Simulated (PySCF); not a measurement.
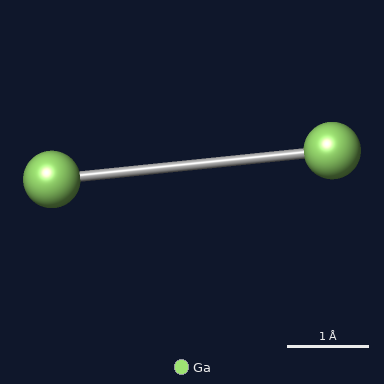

A diatomic species, drawn at its MP2/3-21G (UHF) bond length. The species has charge +1 and is a spin doublet. Singly occupied orbitals: σ↑. Program: PySCF 2.14.0; non-relativistic.

Give the equilibrium distance, the harmonic wavenumber and the dissociation energy to ground-configuration atoms with CCSD/3-21G (UHF); MP2/3-21G (UHF).

The species is Ga2(+).

```tsv
level	r_e (Å)	ω_e (cm⁻¹)	D_e (eV)
CCSD/3-21G (UHF)	3.515	75	1.13
MP2/3-21G (UHF)	3.481	76	1.12
```
